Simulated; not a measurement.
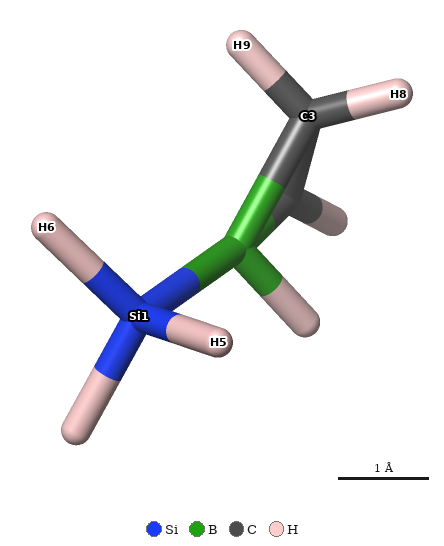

Fig. 1: The structure as given in the input (stick view, seen at a tilt; atoms are numbered from 1 in the order of the input). Bond lengths as drawn: B–C 1.47 to 1.69 Å, B–H 1.26 Å, B–Si 1.98 Å, C–C 1.44 Å, C–H 1.09 to 1.10 Å and H–Si 1.50 Å.

Run report: C2H7BSi, molecular dynamics (part 1 of 3)

- system: C2H7BSi
- method: RKS PBE/6-31G*

It belongs to a series of runs on one base structure; here: dynamics from the highest image of the converged band. Figures and captions count atoms from 1; the log counts them from 0 in places.

Input
```yaml
crystal:
  periodic: [false, false, false]
  atoms:
    - { symbol: Si, position_ang: [-0.84777, 1.401158, -0.834013] }
    - { symbol: B, position_ang: [0.306601, -0.060088, -0.154474] }
    - { symbol: C, position_ang: [0.176824, -1.042178, 1.209112] }
    - { symbol: C, position_ang: [1.355159, -0.941989, 0.384256] }
    - { symbol: H, position_ang: [-2.168389, 0.842709, -1.284492] }
    - { symbol: H, position_ang: [-1.124546, 2.390775, 0.26315] }
    - { symbol: H, position_ang: [-0.252065, 2.146389, -1.994968] }
    - { symbol: H, position_ang: [-0.42233, -1.960066, 1.316604] }
    - { symbol: H, position_ang: [0.148405, -0.380572, 2.083668] }
    - { symbol: H, position_ang: [0.730352, -0.834471, -1.056971] }
    - { symbol: H, position_ang: [2.163159, -1.618566, 0.088626] }
basis:
  gaussian: { orbitals: "6-31G*" }
hamiltonian:
  xc: pbe
md:
  timestep: 0.5
  n_steps: 200
  ensemble: nve
  temperature: 300.0
  initial_velocities: maxwell_boltzmann
  seed: 7710
```

Run on 1 thread of Arm Neoverse V1, 24 GiB of memory available, shared host.

Launch command:
```bash
dft run input.yaml --threads 1 --pin off --max-ram 2048MiB --backend cpu --events-out ev --progress --plain --runs-dir out
```

The program's output
```
Engine: dft, aarch64-unknown-linux-gnu
Functional definition: PBE
  parameter kappa = 0.804
  parameter beta = 0.06672455060314922
  exchange = pbe_x(kappa = kappa, mu = beta*pi^2/3)
  correlation = pbe_c(beta = beta)
989 factors; their error is unknown
mean field evaluation 1: about -10723.9200 eV, gradient 4.8e1 eV
mean field evaluation 2: about -10712.4510 eV, gradient 7.8e1 eV
mean field evaluation 4: about -10729.8162 eV, gradient 9.8e0 eV
mean field evaluation 8: about -10730.0868 eV, gradient 1.6e-1 eV
mean field evaluation 16: about -10729.9994 eV, gradient 2.4e-4 eV
mean field -10729.99942266 eV, -394.3202057281 hartree, gradient 4.2e-5 eV, S^2 0.000000; 0 other end points of the search recorded, 0 dependent functions left out
the calculation of the forces begins
reference -10729.99945528 eV, -394.3202069266 hartree; 19, 19 occupied and 59, 59 virtual orbitals, 989 factors
md step     0: t =     0.00 fs  T =   300.0 K  F+E_penalty+E_count = -10729.99942266 eV  E_kin = 0.349002 eV  conserved = -10729.65042067 eV  (27 SCF iters)
these checks for a lower state are left out or cut short: starts, cluster_reference, orbital_swaps, neighbouring_geometries, increment
989 factors; their error is unknown
mean field -10729.99498115 eV, -394.3200425054 hartree, gradient 1.0e-5 eV, S^2 0.000000; 0 other end points of the search recorded, 0 dependent functions left out
the calculation of the forces begins
reference -10729.99501381 eV, -394.3200437056 hartree; 19, 19 occupied and 59, 59 virtual orbitals, 989 factors
md step     1: t =     0.50 fs  T =   296.2 K  F+E_penalty+E_count = -10729.99498115 eV  E_kin = 0.344605 eV  conserved = -10729.65037628 eV  (32 SCF iters)
[... from here on the SCF iterations and repeated set-up lines of each step are left out, up to the last step ...]
md step     2: t =     1.00 fs  T =   285.3 K  F+E_penalty+E_count = -10729.98215593 eV  E_kin = 0.331871 eV  conserved = -10729.65028516 eV  (32 SCF iters)
md step     3: t =     1.50 fs  T =   268.3 K  F+E_penalty+E_count = -10729.96233423 eV  E_kin = 0.312172 eV  conserved = -10729.65016177 eV  (32 SCF iters)
md step     4: t =     2.00 fs  T =   247.1 K  F+E_penalty+E_count = -10729.93743188 eV  E_kin = 0.287410 eV  conserved = -10729.65002217 eV  (32 SCF iters)
md step     5: t =     2.50 fs  T =   223.3 K  F+E_penalty+E_count = -10729.90963657 eV  E_kin = 0.259754 eV  conserved = -10729.64988244 eV  (32 SCF iters)
md step     6: t =     3.00 fs  T =   198.9 K  F+E_penalty+E_count = -10729.88115324 eV  E_kin = 0.231397 eV  conserved = -10729.64975630 eV  (32 SCF iters)
md step     7: t =     3.50 fs  T =   175.6 K  F+E_penalty+E_count = -10729.85398068 eV  E_kin = 0.204326 eV  conserved = -10729.64965433 eV  (32 SCF iters)
md step     8: t =     4.00 fs  T =   154.9 K  F+E_penalty+E_count = -10729.82973673 eV  E_kin = 0.180153 eV  conserved = -10729.64958394 eV  (32 SCF iters)
md step     9: t =     4.50 fs  T =   137.5 K  F+E_penalty+E_count = -10729.80954090 eV  E_kin = 0.159993 eV  conserved = -10729.64954815 eV  (32 SCF iters)
md step    10: t =     5.00 fs  T =   124.1 K  F+E_penalty+E_count = -10729.79396254 eV  E_kin = 0.144416 eV  conserved = -10729.64954610 eV  (32 SCF iters)
md step    11: t =     5.50 fs  T =   114.7 K  F+E_penalty+E_count = -10729.78303234 eV  E_kin = 0.133459 eV  conserved = -10729.64957363 eV  (32 SCF iters)
md step    12: t =     6.00 fs  T =   108.9 K  F+E_penalty+E_count = -10729.77631261 eV  E_kin = 0.126689 eV  conserved = -10729.64962335 eV  (32 SCF iters)
md step    13: t =     6.50 fs  T =   106.0 K  F+E_penalty+E_count = -10729.77301909 eV  E_kin = 0.123334 eV  conserved = -10729.64968520 eV  (32 SCF iters)
md step    14: t =     7.00 fs  T =   105.2 K  F+E_penalty+E_count = -10729.77218289 eV  E_kin = 0.122435 eV  conserved = -10729.64974763 eV  (32 SCF iters)
md step    15: t =     7.50 fs  T =   105.8 K  F+E_penalty+E_count = -10729.77283710 eV  E_kin = 0.123039 eV  conserved = -10729.64979856 eV  (32 SCF iters)
md step    16: t =     8.00 fs  T =   106.9 K  F+E_penalty+E_count = -10729.77420884 eV  E_kin = 0.124382 eV  conserved = -10729.64982714 eV  (32 SCF iters)
md step    17: t =     8.50 fs  T =   108.4 K  F+E_penalty+E_count = -10729.77589052 eV  E_kin = 0.126065 eV  conserved = -10729.64982540 eV  (29 SCF iters)
md step    18: t =     9.00 fs  T =   110.2 K  F+E_penalty+E_count = -10729.77795900 eV  E_kin = 0.128168 eV  conserved = -10729.64979079 eV  (32 SCF iters)
md step    19: t =     9.50 fs  T =   112.8 K  F+E_penalty+E_count = -10729.78100763 eV  E_kin = 0.131279 eV  conserved = -10729.64972839 eV  (32 SCF iters)
md step    20: t =    10.00 fs  T =   117.3 K  F+E_penalty+E_count = -10729.78606133 eV  E_kin = 0.136410 eV  conserved = -10729.64965119 eV  (31 SCF iters)
md step    21: t =    10.50 fs  T =   124.5 K  F+E_penalty+E_count = -10729.79436816 eV  E_kin = 0.144790 eV  conserved = -10729.64957857 eV  (32 SCF iters)
md step    22: t =    11.00 fs  T =   135.4 K  F+E_penalty+E_count = -10729.80709256 eV  E_kin = 0.157560 eV  conserved = -10729.64953242 eV  (32 SCF iters)
md step    23: t =    11.50 fs  T =   150.8 K  F+E_penalty+E_count = -10729.82497522 eV  E_kin = 0.175444 eV  conserved = -10729.64953157 eV  (32 SCF iters)
md step    24: t =    12.00 fs  T =   170.6 K  F+E_penalty+E_count = -10729.84804934 eV  E_kin = 0.198464 eV  conserved = -10729.64958487 eV  (32 SCF iters)
md step    25: t =    12.50 fs  T =   194.1 K  F+E_penalty+E_count = -10729.87550502 eV  E_kin = 0.225817 eV  conserved = -10729.64968845 eV  (32 SCF iters)
md step    26: t =    13.00 fs  T =   220.0 K  F+E_penalty+E_count = -10729.90575021 eV  E_kin = 0.255924 eV  conserved = -10729.64982603 eV  (32 SCF iters)
md step    27: t =    13.50 fs  T =   246.4 K  F+E_penalty+E_count = -10729.93666031 eV  E_kin = 0.286687 eV  conserved = -10729.64997381 eV  (32 SCF iters)
md step    28: t =    14.00 fs  T =   271.5 K  F+E_penalty+E_count = -10729.96594823 eV  E_kin = 0.315842 eV  conserved = -10729.65010636 eV  (32 SCF iters)
md step    29: t =    14.50 fs  T =   293.4 K  F+E_penalty+E_count = -10729.99155892 eV  E_kin = 0.341356 eV  conserved = -10729.65020303 eV  (32 SCF iters)
md step    30: t =    15.00 fs  T =   311.0 K  F+E_penalty+E_count = -10730.01199557 eV  E_kin = 0.361744 eV  conserved = -10729.65025139 eV  (31 SCF iters)
md step    31: t =    15.50 fs  T =   323.4 K  F+E_penalty+E_count = -10730.02651912 eV  E_kin = 0.376271 eV  conserved = -10729.65024833 eV  (31 SCF iters)
md step    32: t =    16.00 fs  T =   330.9 K  F+E_penalty+E_count = -10730.03520418 eV  E_kin = 0.385006 eV  conserved = -10729.65019850 eV  (31 SCF iters)
md step    33: t =    16.50 fs  T =   334.2 K  F+E_penalty+E_count = -10730.03886937 eV  E_kin = 0.388757 eV  conserved = -10729.65011232 eV  (31 SCF iters)
md step    34: t =    17.00 fs  T =   334.3 K  F+E_penalty+E_count = -10730.03891627 eV  E_kin = 0.388913 eV  conserved = -10729.65000311 eV  (31 SCF iters)
md step    35: t =    17.50 fs  T =   332.9 K  F+E_penalty+E_count = -10730.03711666 eV  E_kin = 0.387231 eV  conserved = -10729.64988533 eV  (31 SCF iters)
md step    36: t =    18.00 fs  T =   331.5 K  F+E_penalty+E_count = -10730.03538004 eV  E_kin = 0.385607 eV  conserved = -10729.64977343 eV  (29 SCF iters)
md step    37: t =    18.50 fs  T =   331.7 K  F+E_penalty+E_count = -10730.03552425 eV  E_kin = 0.385844 eV  conserved = -10729.64968004 eV  (31 SCF iters)
md step    38: t =    19.00 fs  T =   334.8 K  F+E_penalty+E_count = -10730.03907048 eV  E_kin = 0.389455 eV  conserved = -10729.64961572 eV  (31 SCF iters)
md step    39: t =    19.50 fs  T =   341.7 K  F+E_penalty+E_count = -10730.04707526 eV  E_kin = 0.397488 eV  conserved = -10729.64958772 eV  (32 SCF iters)
md step    40: t =    20.00 fs  T =   352.8 K  F+E_penalty+E_count = -10730.06001627 eV  E_kin = 0.410417 eV  conserved = -10729.64959927 eV  (30 SCF iters)
md step    41: t =    20.50 fs  T =   368.0 K  F+E_penalty+E_count = -10730.07774527 eV  E_kin = 0.428097 eV  conserved = -10729.64964872 eV  (32 SCF iters)
md step    42: t =    21.00 fs  T =   386.6 K  F+E_penalty+E_count = -10730.09951951 eV  E_kin = 0.449791 eV  conserved = -10729.64972899 eV  (32 SCF iters)
md step    43: t =    21.50 fs  T =   407.7 K  F+E_penalty+E_count = -10730.12411661 eV  E_kin = 0.474288 eV  conserved = -10729.64982827 eV  (32 SCF iters)
md step    44: t =    22.00 fs  T =   429.9 K  F+E_penalty+E_count = -10730.15002487 eV  E_kin = 0.500094 eV  conserved = -10729.64993117 eV  (32 SCF iters)
md step    45: t =    22.50 fs  T =   451.9 K  F+E_penalty+E_count = -10730.17568782 eV  E_kin = 0.525667 eV  conserved = -10729.65002090 eV  (32 SCF iters)
md step    46: t =    23.00 fs  T =   472.5 K  F+E_penalty+E_count = -10730.19976597 eV  E_kin = 0.549683 eV  conserved = -10729.65008266 eV  (32 SCF iters)
md step    47: t =    23.50 fs  T =   491.0 K  F+E_penalty+E_count = -10730.22136448 eV  E_kin = 0.571258 eV  conserved = -10729.65010683 eV  (31 SCF iters)
md step    48: t =    24.00 fs  T =   507.2 K  F+E_penalty+E_count = -10730.24017426 eV  E_kin = 0.590082 eV  conserved = -10729.65009256 eV  (32 SCF iters)
md step    49: t =    24.50 fs  T =   521.3 K  F+E_penalty+E_count = -10730.25648217 eV  E_kin = 0.606434 eV  conserved = -10729.65004779 eV  (32 SCF iters)
md step    50: t =    25.00 fs  T =   533.9 K  F+E_penalty+E_count = -10730.27104169 eV  E_kin = 0.621054 eV  conserved = -10729.64998770 eV  (33 SCF iters)
md step    51: t =    25.50 fs  T =   545.8 K  F+E_penalty+E_count = -10730.28483213 eV  E_kin = 0.634901 eV  conserved = -10729.64993099 eV  (31 SCF iters)
md step    52: t =    26.00 fs  T =   557.8 K  F+E_penalty+E_count = -10730.29877050 eV  E_kin = 0.648876 eV  conserved = -10729.64989409 eV  (31 SCF iters)
md step    53: t =    26.50 fs  T =   570.4 K  F+E_penalty+E_count = -10730.31345821 eV  E_kin = 0.663572 eV  conserved = -10729.64988670 eV  (31 SCF iters)
md step    54: t =    27.00 fs  T =   583.8 K  F+E_penalty+E_count = -10730.32902989 eV  E_kin = 0.679120 eV  conserved = -10729.64990968 eV  (31 SCF iters)
md step    55: t =    27.50 fs  T =   597.6 K  F+E_penalty+E_count = -10730.34513796 eV  E_kin = 0.695182 eV  conserved = -10729.64995578 eV  (28 SCF iters)
md step    56: t =    28.00 fs  T =   611.2 K  F+E_penalty+E_count = -10730.36106542 eV  E_kin = 0.711054 eV  conserved = -10729.65001182 eV  (31 SCF iters)
md step    57: t =    28.50 fs  T =   624.0 K  F+E_penalty+E_count = -10730.37593002 eV  E_kin = 0.725867 eV  conserved = -10729.65006308 eV  (31 SCF iters)
md step    58: t =    29.00 fs  T =   635.1 K  F+E_penalty+E_count = -10730.38892145 eV  E_kin = 0.738826 eV  conserved = -10729.65009584 eV  (31 SCF iters)
md step    59: t =    29.50 fs  T =   644.2 K  F+E_penalty+E_count = -10730.39951827 eV  E_kin = 0.749418 eV  conserved = -10729.65010041 eV  (31 SCF iters)
md step    60: t =    30.00 fs  T =   651.2 K  F+E_penalty+E_count = -10730.40763817 eV  E_kin = 0.757564 eV  conserved = -10729.65007372 eV  (31 SCF iters)
md step    61: t =    30.50 fs  T =   656.4 K  F+E_penalty+E_count = -10730.41369228 eV  E_kin = 0.763674 eV  conserved = -10729.65001873 eV  (30 SCF iters)
md step    62: t =    31.00 fs  T =   660.7 K  F+E_penalty+E_count = -10730.41854193 eV  E_kin = 0.768598 eV  conserved = -10729.64994417 eV  (31 SCF iters)
md step    63: t =    31.50 fs  T =   664.9 K  F+E_penalty+E_count = -10730.42336860 eV  E_kin = 0.773507 eV  conserved = -10729.64986116 eV  (30 SCF iters)
md step    64: t =    32.00 fs  T =   670.2 K  F+E_penalty+E_count = -10730.42949178 eV  E_kin = 0.779709 eV  conserved = -10729.64978320 eV  (31 SCF iters)
md step    65: t =    32.50 fs  T =   677.7 K  F+E_penalty+E_count = -10730.43816208 eV  E_kin = 0.788440 eV  conserved = -10729.64972244 eV  (31 SCF iters)
md step    66: t =    33.00 fs  T =   688.3 K  F+E_penalty+E_count = -10730.45037006 eV  E_kin = 0.800682 eV  conserved = -10729.64968844 eV  (31 SCF iters)
md step    67: t =    33.50 fs  T =   702.3 K  F+E_penalty+E_count = -10730.46669674 eV  E_kin = 0.817010 eV  conserved = -10729.64968662 eV  (31 SCF iters)
md step    68: t =    34.00 fs  T =   719.9 K  F+E_penalty+E_count = -10730.48722805 eV  E_kin = 0.837510 eV  conserved = -10729.64971778 eV  (31 SCF iters)
md step    69: t =    34.50 fs  T =   740.8 K  F+E_penalty+E_count = -10730.51154310 eV  E_kin = 0.861765 eV  conserved = -10729.64977781 eV  (31 SCF iters)
md step    70: t =    35.00 fs  T =   764.1 K  F+E_penalty+E_count = -10730.53877943 eV  E_kin = 0.888921 eV  conserved = -10729.64985884 eV  (31 SCF iters)
md step    71: t =    35.50 fs  T =   788.9 K  F+E_penalty+E_count = -10730.56776290 eV  E_kin = 0.917814 eV  conserved = -10729.64994905 eV  (31 SCF iters)
md step    72: t =    36.00 fs  T =   814.2 K  F+E_penalty+E_count = -10730.59718567 eV  E_kin = 0.947149 eV  conserved = -10729.65003677 eV  (30 SCF iters)
md step    73: t =    36.50 fs  T =   838.7 K  F+E_penalty+E_count = -10730.62579062 eV  E_kin = 0.975679 eV  conserved = -10729.65011126 eV  (31 SCF iters)
md step    74: t =    37.00 fs  T =   861.6 K  F+E_penalty+E_count = -10730.65252642 eV  E_kin = 1.002359 eV  conserved = -10729.65016737 eV  (29 SCF iters)
md step    75: t =    37.50 fs  T =   882.3 K  F+E_penalty+E_count = -10730.67662555 eV  E_kin = 1.026420 eV  conserved = -10729.65020599 eV  (31 SCF iters)
md step    76: t =    38.00 fs  T =   900.3 K  F+E_penalty+E_count = -10730.69758627 eV  E_kin = 1.047353 eV  conserved = -10729.65023337 eV  (32 SCF iters)
md step    77: t =    38.50 fs  T =   915.3 K  F+E_penalty+E_count = -10730.71507286 eV  E_kin = 1.064815 eV  conserved = -10729.65025777 eV  (31 SCF iters)
md step    78: t =    39.00 fs  T =   927.1 K  F+E_penalty+E_count = -10730.72879111 eV  E_kin = 1.078508 eV  conserved = -10729.65028355 eV  (31 SCF iters)
md step    79: t =    39.50 fs  T =   935.3 K  F+E_penalty+E_count = -10730.73842041 eV  E_kin = 1.088113 eV  conserved = -10729.65030768 eV  (30 SCF iters)
md step    80: t =    40.00 fs  T =   939.8 K  F+E_penalty+E_count = -10730.74365858 eV  E_kin = 1.093339 eV  conserved = -10729.65031984 eV  (31 SCF iters)
md step    81: t =    40.50 fs  T =   940.5 K  F+E_penalty+E_count = -10730.74437628 eV  E_kin = 1.094070 eV  conserved = -10729.65030668 eV  (30 SCF iters)
md step    82: t =    41.00 fs  T =   937.4 K  F+E_penalty+E_count = -10730.74081372 eV  E_kin = 1.090554 eV  conserved = -10729.65025936 eV  (30 SCF iters)
md step    83: t =    41.50 fs  T =   931.4 K  F+E_penalty+E_count = -10730.73371729 eV  E_kin = 1.083539 eV  conserved = -10729.65017808 eV  (30 SCF iters)
md step    84: t =    42.00 fs  T =   923.4 K  F+E_penalty+E_count = -10730.72433973 eV  E_kin = 1.074267 eV  conserved = -10729.65007288 eV  (30 SCF iters)
md step    85: t =    42.50 fs  T =   914.9 K  F+E_penalty+E_count = -10730.71428798 eV  E_kin = 1.064326 eV  conserved = -10729.64996154 eV  (30 SCF iters)
md step    86: t =    43.00 fs  T =   907.2 K  F+E_penalty+E_count = -10730.70526258 eV  E_kin = 1.055400 eV  conserved = -10729.64986253 eV  (31 SCF iters)
md step    87: t =    43.50 fs  T =   901.7 K  F+E_penalty+E_count = -10730.69877861 eV  E_kin = 1.048988 eV  conserved = -10729.64979013 eV  (31 SCF iters)
md step    88: t =    44.00 fs  T =   899.3 K  F+E_penalty+E_count = -10730.69594850 eV  E_kin = 1.046197 eV  conserved = -10729.64975133 eV  (31 SCF iters)
md step    89: t =    44.50 fs  T =   900.5 K  F+E_penalty+E_count = -10730.69737417 eV  E_kin = 1.047629 eV  conserved = -10729.64974542 eV  (31 SCF iters)
```

Cost: the PBE/6-31G* dynamics run behind this (11 atoms in its input) needed 9.1 min of wall time on one thread of Arm Neoverse V1. The machine was shared, so the time is rough. The program was a development build.
